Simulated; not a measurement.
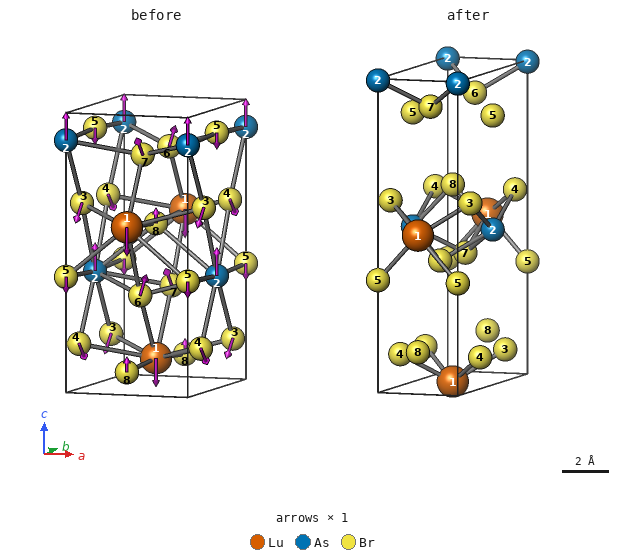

The structure of a crystal of LuAsBr6 (built on the LaYMg6-38 type type) before (left) and after (right) a relaxation, at one scale. The purple arrows give the displacements (the part carried along by the change of the cell is left out), at their true length.

The picture is a ball-and-stick view of the conventional cell (2 times the calculation's cell), seen slightly off an axis. Lengths and directions refer to the drawn axes.

The calculation used an electronic-structure code, DFT, PBEsol, plane waves, PAW. Set-up: plane-wave cutoff 420 eV; k-point mesh 4 × 4 × 4; occupations fermi dirac; smearing width 0.03 eV; no spin polarisation; cell and atoms relaxed; force threshold 0.01 eV/Å; at most 120 steps.

**Summarise the run.**

The run was cut off at its time limit before the relaxation converged, so the last structure is only a point on the way. After 23 accepted moves (27 points after the start) the energy has fallen by 1110 meV per atom. Largest force component: 1.3 eV/Å at the start, 0.03 eV/Å at the end. Pressure: −8.36 GPa at the start and 0.03 GPa at the end. The line search rejected the trial steps at points 10, 17, 20, 22 of the run, counted from 0. Lu1 moves most relative to the cell: 1.29 Å along −c. By element the largest moves are Lu 1.29 Å, As 1.28 Å, Br 1.19 Å. Cell: a 5.638 → 3.695 Å (−34.5 %), b 7.564 → 9.063 Å (+19.8 %), c 12.279 → 13.777 Å (+12.2 %). Volume −11.9 %. Near-neighbour distances that change, for instance: Lu1–Br6 3.615 → 5.725 Å, As2–Br3 3.628 → 5.673 Å, As2–Br5 3.785 → 4.906 Å, Lu1–Br8 3.788 → 4.862 Å. Near contacts open, among them: Lu1–Br6 (3.62 → 5.73 Å), Lu1–Br7 (3.62 → 5.73 Å). Among the angles between lasting bonds that change: Lu1–Br3–Lu1 103.9° → 83.0°, Lu1–Br5–Lu1 102.1° → 84.7°. The space group stays Amm2 (No. 38). The run took 5.7 min on 4 threads of Arm Neoverse V1, with other jobs on the host, peak memory 0.71 GiB.
